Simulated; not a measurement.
**Molecular dynamics, with input and output: AlTaH3Cl4OF (part 1 of 3)**

The run: molecular dynamics of AlTaH3Cl4OF. Method and program: RKS PBE/def2-SVP.

It belongs to a series of runs on one base structure; here: dynamics from the highest image of the converged band. Figures and captions count atoms from 1; the log counts them from 0 in places.

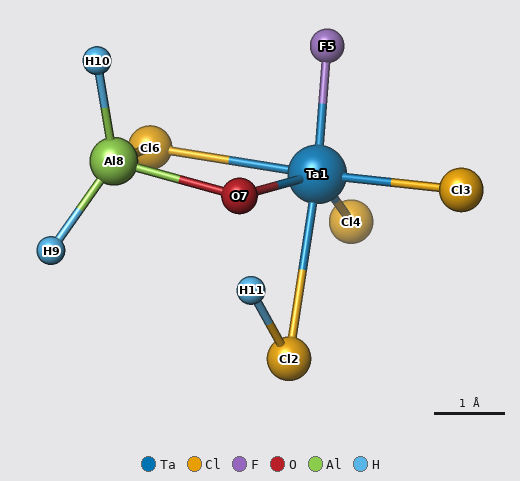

The starting structure (ball-and-stick view, seen at a tilt; atoms are numbered from 1 in the order of the input). Sticks mark near contacts.

Summary:

```json
{"quantity": "outcome", "value": "finished"}
{"quantity": "mean temperature over the second half", "value": "548 K"}
{"quantity": "trajectory", "value": "200 steps, 100 fs"}
{"quantity": "ensemble", "value": "nve"}
{"quantity": "temperature in the input", "value": "300.0 K"}
{"quantity": "time step", "value": "0.5 fs"}
{"quantity": "potential energy (last step)", "value": "−63012.7859 eV"}
{"quantity": "mean-field energy (last step)", "value": "−63012.7859 eV"}
{"quantity": "largest force (length of the vector) (last step)", "value": "3.469 eV/Å"}
{"quantity": "hardware", "value": "4 threads of Intel Xeon (Sapphire Rapids), 32 GiB of memory available, shared host"}
{"quantity": "wall time", "value": "7.6 min (CPU time 28 min)"}
{"quantity": "peak memory", "value": "0.33 GiB"}
```

Remarks:

So short a trajectory is not equilibrated.

Input file:
```yaml
crystal:
  periodic: [false, false, false]
  atoms:
    - { symbol: Ta, position_ang: [0.042417, -0.194444, 0.252475] }
    - { symbol: Cl, position_ang: [2.657404, -0.883135, -0.127386] }
    - { symbol: Cl, position_ang: [0.75551, 1.569669, 1.544492] }
    - { symbol: Cl, position_ang: [0.254728, 0.760053, -1.846301] }
    - { symbol: F, position_ang: [-1.74921, 0.096975, 0.686192] }
    - { symbol: Cl, position_ang: [-0.866634, -2.275179, -1.054139] }
    - { symbol: O, position_ang: [0.558471, -1.678338, 1.363926] }
    - { symbol: Al, position_ang: [-0.20395, -3.356023, 0.930401] }
    - { symbol: H, position_ang: [0.966997, -4.37582, 0.579407] }
    - { symbol: H, position_ang: [-1.495558, -3.633899, 1.814691] }
    - { symbol: H, position_ang: [1.853926, -1.570859, 0.880441] }
basis:
  gaussian: { orbitals: def2-SVP }
hamiltonian:
  xc: pbe
md:
  timestep: 0.5
  n_steps: 200
  ensemble: nve
  temperature: 300.0
  initial_velocities: maxwell_boltzmann
  seed: 3599
```

Run as:
```bash
dft run input.yaml --threads 4 --pin off --max-ram 5120MiB --backend cpu --events-out ev --progress --plain --runs-dir out
```

The program's output:
```
Engine: dft, x86_64-unknown-linux-gnu
Functional definition: PBE
  parameter kappa = 0.804
  parameter beta = 0.06672455060314922
  exchange = pbe_x(kappa = kappa, mu = beta*pi^2/3)
  correlation = pbe_c(beta = beta)
1742 factors; their error is unknown
mean field evaluation 1: about -63003.0927 eV, gradient 7.1e1 eV
mean field evaluation 2: about -62771.3800 eV, gradient 2.9e2 eV
mean field evaluation 4: about -63009.9930 eV, gradient 3.6e1 eV
mean field evaluation 8: about -63012.6597 eV, gradient 7.9e-1 eV
mean field evaluation 16: about -63012.5618 eV, gradient 1.6e-3 eV
mean field -63012.56175517 eV, -2315.6689330543 hartree, gradient 6.2e-5 eV, S^2 0.000000; 0 other end points of the search recorded, 0 dependent functions left out
the calculation of the forces begins
reference -63012.56182303 eV, -2315.6689355479 hartree; 57, 57 occupied and 108, 108 virtual orbitals, 1742 factors
md step     0: t =     0.00 fs  T =   300.0 K  F+E_penalty+E_count = -63012.56175517 eV  E_kin = 0.349002 eV  conserved = -63012.21275318 eV  (33 SCF iters)
these checks for a lower state are left out or cut short: starts, cluster_reference, orbital_swaps, neighbouring_geometries, increment
1742 factors; their error is unknown
mean field -63012.56085416 eV, -2315.6688999427 hartree, gradient 2.0e-5 eV, S^2 0.000000; 0 other end points of the search recorded, 0 dependent functions left out
the calculation of the forces begins
reference -63012.56092201 eV, -2315.6689024361 hartree; 57, 57 occupied and 108, 108 virtual orbitals, 1742 factors
md step     1: t =     0.50 fs  T =   299.2 K  F+E_penalty+E_count = -63012.56085416 eV  E_kin = 0.348091 eV  conserved = -63012.21276358 eV  (33 SCF iters)
[... from here on the SCF iterations and repeated set-up lines of each step are left out, up to the last step ...]
md step     2: t =     1.00 fs  T =   297.0 K  F+E_penalty+E_count = -63012.55829356 eV  E_kin = 0.345525 eV  conserved = -63012.21276818 eV  (33 SCF iters)
md step     3: t =     1.50 fs  T =   293.4 K  F+E_penalty+E_count = -63012.55406115 eV  E_kin = 0.341296 eV  conserved = -63012.21276479 eV  (33 SCF iters)
md step     4: t =     2.00 fs  T =   288.4 K  F+E_penalty+E_count = -63012.54826859 eV  E_kin = 0.335516 eV  conserved = -63012.21275233 eV  (33 SCF iters)
md step     5: t =     2.50 fs  T =   282.3 K  F+E_penalty+E_count = -63012.54116842 eV  E_kin = 0.328438 eV  conserved = -63012.21273028 eV  (33 SCF iters)
md step     6: t =     3.00 fs  T =   275.5 K  F+E_penalty+E_count = -63012.53315768 eV  E_kin = 0.320458 eV  conserved = -63012.21269978 eV  (33 SCF iters)
md step     7: t =     3.50 fs  T =   268.3 K  F+E_penalty+E_count = -63012.52475746 eV  E_kin = 0.312094 eV  conserved = -63012.21266376 eV  (33 SCF iters)
md step     8: t =     4.00 fs  T =   261.3 K  F+E_penalty+E_count = -63012.51656311 eV  E_kin = 0.303936 eV  conserved = -63012.21262705 eV  (33 SCF iters)
md step     9: t =     4.50 fs  T =   254.9 K  F+E_penalty+E_count = -63012.50916574 eV  E_kin = 0.296569 eV  conserved = -63012.21259645 eV  (33 SCF iters)
md step    10: t =     5.00 fs  T =   249.7 K  F+E_penalty+E_count = -63012.50305334 eV  E_kin = 0.290475 eV  conserved = -63012.21257808 eV  (33 SCF iters)
md step    11: t =     5.50 fs  T =   245.8 K  F+E_penalty+E_count = -63012.49851635 eV  E_kin = 0.285940 eV  conserved = -63012.21257634 eV  (33 SCF iters)
md step    12: t =     6.00 fs  T =   243.3 K  F+E_penalty+E_count = -63012.49558141 eV  E_kin = 0.282989 eV  conserved = -63012.21259239 eV  (33 SCF iters)
md step    13: t =     6.50 fs  T =   241.9 K  F+E_penalty+E_count = -63012.49399566 eV  E_kin = 0.281372 eV  conserved = -63012.21262357 eV  (33 SCF iters)
md step    14: t =     7.00 fs  T =   241.2 K  F+E_penalty+E_count = -63012.49326956 eV  E_kin = 0.280606 eV  conserved = -63012.21266384 eV  (33 SCF iters)
md step    15: t =     7.50 fs  T =   240.7 K  F+E_penalty+E_count = -63012.49276910 eV  E_kin = 0.280063 eV  conserved = -63012.21270575 eV  (33 SCF iters)
md step    16: t =     8.00 fs  T =   239.9 K  F+E_penalty+E_count = -63012.49183207 eV  E_kin = 0.279090 eV  conserved = -63012.21274170 eV  (33 SCF iters)
md step    17: t =     8.50 fs  T =   238.2 K  F+E_penalty+E_count = -63012.48988199 eV  E_kin = 0.277116 eV  conserved = -63012.21276628 eV  (33 SCF iters)
md step    18: t =     9.00 fs  T =   235.3 K  F+E_penalty+E_count = -63012.48651382 eV  E_kin = 0.273737 eV  conserved = -63012.21277703 eV  (33 SCF iters)
md step    19: t =     9.50 fs  T =   231.0 K  F+E_penalty+E_count = -63012.48153908 eV  E_kin = 0.268766 eV  conserved = -63012.21277333 eV  (33 SCF iters)
md step    20: t =    10.00 fs  T =   225.4 K  F+E_penalty+E_count = -63012.47499320 eV  E_kin = 0.262236 eV  conserved = -63012.21275717 eV  (33 SCF iters)
md step    21: t =    10.50 fs  T =   218.7 K  F+E_penalty+E_count = -63012.46710859 eV  E_kin = 0.254377 eV  conserved = -63012.21273166 eV  (33 SCF iters)
md step    22: t =    11.00 fs  T =   211.1 K  F+E_penalty+E_count = -63012.45826825 eV  E_kin = 0.245568 eV  conserved = -63012.21270045 eV  (33 SCF iters)
md step    23: t =    11.50 fs  T =   203.1 K  F+E_penalty+E_count = -63012.44894943 eV  E_kin = 0.236283 eV  conserved = -63012.21266682 eV  (33 SCF iters)
md step    24: t =    12.00 fs  T =   195.2 K  F+E_penalty+E_count = -63012.43966865 eV  E_kin = 0.227034 eV  conserved = -63012.21263469 eV  (33 SCF iters)
md step    25: t =    12.50 fs  T =   187.7 K  F+E_penalty+E_count = -63012.43092849 eV  E_kin = 0.218322 eV  conserved = -63012.21260613 eV  (33 SCF iters)
md step    26: t =    13.00 fs  T =   181.0 K  F+E_penalty+E_count = -63012.42317707 eV  E_kin = 0.210594 eV  conserved = -63012.21258298 eV  (33 SCF iters)
md step    27: t =    13.50 fs  T =   175.5 K  F+E_penalty+E_count = -63012.41677584 eV  E_kin = 0.204209 eV  conserved = -63012.21256712 eV  (33 SCF iters)
md step    28: t =    14.00 fs  T =   171.4 K  F+E_penalty+E_count = -63012.41197593 eV  E_kin = 0.199417 eV  conserved = -63012.21255899 eV  (32 SCF iters)
md step    29: t =    14.50 fs  T =   168.8 K  F+E_penalty+E_count = -63012.40890683 eV  E_kin = 0.196348 eV  conserved = -63012.21255876 eV  (32 SCF iters)
md step    30: t =    15.00 fs  T =   167.6 K  F+E_penalty+E_count = -63012.40757270 eV  E_kin = 0.195007 eV  conserved = -63012.21256610 eV  (32 SCF iters)
md step    31: t =    15.50 fs  T =   167.9 K  F+E_penalty+E_count = -63012.40785724 eV  E_kin = 0.195277 eV  conserved = -63012.21258010 eV  (33 SCF iters)
md step    32: t =    16.00 fs  T =   169.3 K  F+E_penalty+E_count = -63012.40953666 eV  E_kin = 0.196937 eV  conserved = -63012.21259978 eV  (33 SCF iters)
md step    33: t =    16.50 fs  T =   171.6 K  F+E_penalty+E_count = -63012.41229814 eV  E_kin = 0.199675 eV  conserved = -63012.21262349 eV  (34 SCF iters)
md step    34: t =    17.00 fs  T =   174.6 K  F+E_penalty+E_count = -63012.41576506 eV  E_kin = 0.203116 eV  conserved = -63012.21264940 eV  (33 SCF iters)
md step    35: t =    17.50 fs  T =   177.8 K  F+E_penalty+E_count = -63012.41952647 eV  E_kin = 0.206851 eV  conserved = -63012.21267574 eV  (33 SCF iters)
md step    36: t =    18.00 fs  T =   180.9 K  F+E_penalty+E_count = -63012.42316854 eV  E_kin = 0.210469 eV  conserved = -63012.21269998 eV  (33 SCF iters)
md step    37: t =    18.50 fs  T =   183.6 K  F+E_penalty+E_count = -63012.42630931 eV  E_kin = 0.213589 eV  conserved = -63012.21272012 eV  (33 SCF iters)
md step    38: t =    19.00 fs  T =   185.6 K  F+E_penalty+E_count = -63012.42863088 eV  E_kin = 0.215896 eV  conserved = -63012.21273442 eV  (33 SCF iters)
md step    39: t =    19.50 fs  T =   186.7 K  F+E_penalty+E_count = -63012.42990855 eV  E_kin = 0.217167 eV  conserved = -63012.21274188 eV  (33 SCF iters)
md step    40: t =    20.00 fs  T =   186.8 K  F+E_penalty+E_count = -63012.43003108 eV  E_kin = 0.217290 eV  conserved = -63012.21274090 eV  (33 SCF iters)
md step    41: t =    20.50 fs  T =   185.9 K  F+E_penalty+E_count = -63012.42901476 eV  E_kin = 0.216283 eV  conserved = -63012.21273201 eV  (33 SCF iters)
md step    42: t =    21.00 fs  T =   184.2 K  F+E_penalty+E_count = -63012.42700021 eV  E_kin = 0.214284 eV  conserved = -63012.21271622 eV  (33 SCF iters)
md step    43: t =    21.50 fs  T =   181.8 K  F+E_penalty+E_count = -63012.42423658 eV  E_kin = 0.211541 eV  conserved = -63012.21269542 eV  (33 SCF iters)
md step    44: t =    22.00 fs  T =   179.1 K  F+E_penalty+E_count = -63012.42105187 eV  E_kin = 0.208379 eV  conserved = -63012.21267248 eV  (33 SCF iters)
md step    45: t =    22.50 fs  T =   176.4 K  F+E_penalty+E_count = -63012.41781180 eV  E_kin = 0.205162 eV  conserved = -63012.21264993 eV  (33 SCF iters)
md step    46: t =    23.00 fs  T =   173.8 K  F+E_penalty+E_count = -63012.41487671 eV  E_kin = 0.202246 eV  conserved = -63012.21263043 eV  (33 SCF iters)
md step    47: t =    23.50 fs  T =   171.9 K  F+E_penalty+E_count = -63012.41256103 eV  E_kin = 0.199945 eV  conserved = -63012.21261582 eV  (33 SCF iters)
md step    48: t =    24.00 fs  T =   170.6 K  F+E_penalty+E_count = -63012.41110510 eV  E_kin = 0.198498 eV  conserved = -63012.21260690 eV  (32 SCF iters)
md step    49: t =    24.50 fs  T =   170.3 K  F+E_penalty+E_count = -63012.41066285 eV  E_kin = 0.198060 eV  conserved = -63012.21260279 eV  (33 SCF iters)
md step    50: t =    25.00 fs  T =   170.8 K  F+E_penalty+E_count = -63012.41130874 eV  E_kin = 0.198707 eV  conserved = -63012.21260219 eV  (33 SCF iters)
md step    51: t =    25.50 fs  T =   172.3 K  F+E_penalty+E_count = -63012.41305712 eV  E_kin = 0.200454 eV  conserved = -63012.21260315 eV  (33 SCF iters)
md step    52: t =    26.00 fs  T =   174.7 K  F+E_penalty+E_count = -63012.41589013 eV  E_kin = 0.203287 eV  conserved = -63012.21260339 eV  (33 SCF iters)
md step    53: t =    26.50 fs  T =   178.1 K  F+E_penalty+E_count = -63012.41978747 eV  E_kin = 0.207185 eV  conserved = -63012.21260200 eV  (33 SCF iters)
md step    54: t =    27.00 fs  T =   182.4 K  F+E_penalty+E_count = -63012.42474737 eV  E_kin = 0.212150 eV  conserved = -63012.21259765 eV  (33 SCF iters)
md step    55: t =    27.50 fs  T =   187.6 K  F+E_penalty+E_count = -63012.43080158 eV  E_kin = 0.218211 eV  conserved = -63012.21259031 eV  (33 SCF iters)
md step    56: t =    28.00 fs  T =   193.8 K  F+E_penalty+E_count = -63012.43801813 eV  E_kin = 0.225436 eV  conserved = -63012.21258164 eV  (33 SCF iters)
md step    57: t =    28.50 fs  T =   201.1 K  F+E_penalty+E_count = -63012.44648971 eV  E_kin = 0.233917 eV  conserved = -63012.21257256 eV  (33 SCF iters)
md step    58: t =    29.00 fs  T =   209.5 K  F+E_penalty+E_count = -63012.45631558 eV  E_kin = 0.243750 eV  conserved = -63012.21256608 eV  (32 SCF iters)
md step    59: t =    29.50 fs  T =   219.2 K  F+E_penalty+E_count = -63012.46756731 eV  E_kin = 0.255002 eV  conserved = -63012.21256573 eV  (32 SCF iters)
md step    60: t =    30.00 fs  T =   230.1 K  F+E_penalty+E_count = -63012.48024260 eV  E_kin = 0.267667 eV  conserved = -63012.21257591 eV  (32 SCF iters)
md step    61: t =    30.50 fs  T =   242.1 K  F+E_penalty+E_count = -63012.49420420 eV  E_kin = 0.281602 eV  conserved = -63012.21260270 eV  (33 SCF iters)
md step    62: t =    31.00 fs  T =   254.8 K  F+E_penalty+E_count = -63012.50910314 eV  E_kin = 0.296451 eV  conserved = -63012.21265238 eV  (32 SCF iters)
md step    63: t =    31.50 fs  T =   267.8 K  F+E_penalty+E_count = -63012.52429937 eV  E_kin = 0.311570 eV  conserved = -63012.21272937 eV  (32 SCF iters)
md step    64: t =    32.00 fs  T =   280.2 K  F+E_penalty+E_count = -63012.53881013 eV  E_kin = 0.325977 eV  conserved = -63012.21283340 eV  (33 SCF iters)
md step    65: t =    32.50 fs  T =   290.9 K  F+E_penalty+E_count = -63012.55134127 eV  E_kin = 0.338390 eV  conserved = -63012.21295149 eV  (33 SCF iters)
md step    66: t =    33.00 fs  T =   298.7 K  F+E_penalty+E_count = -63012.56049507 eV  E_kin = 0.347443 eV  conserved = -63012.21305221 eV  (33 SCF iters)
md step    67: t =    33.50 fs  T =   302.7 K  F+E_penalty+E_count = -63012.56523247 eV  E_kin = 0.352145 eV  conserved = -63012.21308700 eV  (33 SCF iters)
md step    68: t =    34.00 fs  T =   303.1 K  F+E_penalty+E_count = -63012.56555819 eV  E_kin = 0.352550 eV  conserved = -63012.21300775 eV  (33 SCF iters)
md step    69: t =    34.50 fs  T =   301.2 K  F+E_penalty+E_count = -63012.56314860 eV  E_kin = 0.350342 eV  conserved = -63012.21280619 eV  (33 SCF iters)
md step    70: t =    35.00 fs  T =   299.8 K  F+E_penalty+E_count = -63012.56136269 eV  E_kin = 0.348810 eV  conserved = -63012.21255231 eV  (33 SCF iters)
md step    71: t =    35.50 fs  T =   302.4 K  F+E_penalty+E_count = -63012.56413363 eV  E_kin = 0.351749 eV  conserved = -63012.21238427 eV  (33 SCF iters)
md step    72: t =    36.00 fs  T =   310.8 K  F+E_penalty+E_count = -63012.57394871 eV  E_kin = 0.361523 eV  conserved = -63012.21242528 eV  (33 SCF iters)
md step    73: t =    36.50 fs  T =   324.4 K  F+E_penalty+E_count = -63012.59012054 eV  E_kin = 0.377437 eV  conserved = -63012.21268309 eV  (33 SCF iters)
md step    74: t =    37.00 fs  T =   340.1 K  F+E_penalty+E_count = -63012.60873228 eV  E_kin = 0.395698 eV  conserved = -63012.21303457 eV  (33 SCF iters)
md step    75: t =    37.50 fs  T =   353.4 K  F+E_penalty+E_count = -63012.62445536 eV  E_kin = 0.411141 eV  conserved = -63012.21331398 eV  (33 SCF iters)
md step    76: t =    38.00 fs  T =   360.7 K  F+E_penalty+E_count = -63012.63300117 eV  E_kin = 0.419584 eV  conserved = -63012.21341725 eV  (33 SCF iters)
md step    77: t =    38.50 fs  T =   360.5 K  F+E_penalty+E_count = -63012.63272347 eV  E_kin = 0.419388 eV  conserved = -63012.21333532 eV  (33 SCF iters)
md step    78: t =    39.00 fs  T =   353.9 K  F+E_penalty+E_count = -63012.62482172 eV  E_kin = 0.411697 eV  conserved = -63012.21312503 eV  (34 SCF iters)
md step    79: t =    39.50 fs  T =   343.6 K  F+E_penalty+E_count = -63012.61253307 eV  E_kin = 0.399672 eV  conserved = -63012.21286094 eV  (33 SCF iters)
md step    80: t =    40.00 fs  T =   333.0 K  F+E_penalty+E_count = -63012.59999499 eV  E_kin = 0.387388 eV  conserved = -63012.21260683 eV  (32 SCF iters)
md step    81: t =    40.50 fs  T =   325.6 K  F+E_penalty+E_count = -63012.59123055 eV  E_kin = 0.378822 eV  conserved = -63012.21240848 eV  (33 SCF iters)
md step    82: t =    41.00 fs  T =   324.2 K  F+E_penalty+E_count = -63012.58939561 eV  E_kin = 0.377098 eV  conserved = -63012.21229797 eV  (33 SCF iters)
md step    83: t =    41.50 fs  T =   330.0 K  F+E_penalty+E_count = -63012.59624114 eV  E_kin = 0.383940 eV  conserved = -63012.21230111 eV  (33 SCF iters)
md step    84: t =    42.00 fs  T =   343.2 K  F+E_penalty+E_count = -63012.61170118 eV  E_kin = 0.399262 eV  conserved = -63012.21243923 eV  (33 SCF iters)
md step    85: t =    42.50 fs  T =   361.8 K  F+E_penalty+E_count = -63012.63359033 eV  E_kin = 0.420869 eV  conserved = -63012.21272182 eV  (34 SCF iters)
md step    86: t =    43.00 fs  T =   382.0 K  F+E_penalty+E_count = -63012.65754256 eV  E_kin = 0.444418 eV  conserved = -63012.21312484 eV  (34 SCF iters)
md step    87: t =    43.50 fs  T =   398.8 K  F+E_penalty+E_count = -63012.67752035 eV  E_kin = 0.463964 eV  conserved = -63012.21355678 eV  (34 SCF iters)
md step    88: t =    44.00 fs  T =   407.0 K  F+E_penalty+E_count = -63012.68735625 eV  E_kin = 0.473517 eV  conserved = -63012.21383905 eV  (34 SCF iters)
md step    89: t =    44.50 fs  T =   403.8 K  F+E_penalty+E_count = -63012.68353065 eV  E_kin = 0.469781 eV  conserved = -63012.21374985 eV  (35 SCF iters)
md step    90: t =    45.00 fs  T =   391.3 K  F+E_penalty+E_count = -63012.66836587 eV  E_kin = 0.455179 eV  conserved = -63012.21318663 eV  (34 SCF iters)
md step    91: t =    45.50 fs  T =   377.2 K  F+E_penalty+E_count = -63012.65118036 eV  E_kin = 0.438807 eV  conserved = -63012.21237381 eV  (33 SCF iters)
md step    92: t =    46.00 fs  T =   372.0 K  F+E_penalty+E_count = -63012.64459235 eV  E_kin = 0.432751 eV  conserved = -63012.21184163 eV  (32 SCF iters)
md step    93: t =    46.50 fs  T =   382.2 K  F+E_penalty+E_count = -63012.65663648 eV  E_kin = 0.444625 eV  conserved = -63012.21201185 eV  (33 SCF iters)
md step    94: t =    47.00 fs  T =   405.7 K  F+E_penalty+E_count = -63012.68472702 eV  E_kin = 0.471960 eV  conserved = -63012.21276716 eV  (33 SCF iters)
md step    95: t =    47.50 fs  T =   433.1 K  F+E_penalty+E_count = -63012.71736441 eV  E_kin = 0.503794 eV  conserved = -63012.21357084 eV  (34 SCF iters)
md step    96: t =    48.00 fs  T =   453.8 K  F+E_penalty+E_count = -63012.74194669 eV  E_kin = 0.527975 eV  conserved = -63012.21397133 eV  (33 SCF iters)
md step    97: t =    48.50 fs  T =   462.3 K  F+E_penalty+E_count = -63012.75165078 eV  E_kin = 0.537769 eV  conserved = -63012.21388144 eV  (33 SCF iters)
md step    98: t =    49.00 fs  T =   458.7 K  F+E_penalty+E_count = -63012.74713690 eV  E_kin = 0.533661 eV  conserved = -63012.21347576 eV  (33 SCF iters)
md step    99: t =    49.50 fs  T =   448.0 K  F+E_penalty+E_count = -63012.73419717 eV  E_kin = 0.521217 eV  conserved = -63012.21298014 eV  (33 SCF iters)
md step   100: t =    50.00 fs  T =   436.5 K  F+E_penalty+E_count = -63012.72035127 eV  E_kin = 0.507796 eV  conserved = -63012.21255507 eV  (33 SCF iters)
md step   101: t =    50.50 fs  T =   429.8 K  F+E_penalty+E_count = -63012.71224203 eV  E_kin = 0.499958 eV  conserved = -63012.21228413 eV  (33 SCF iters)
```
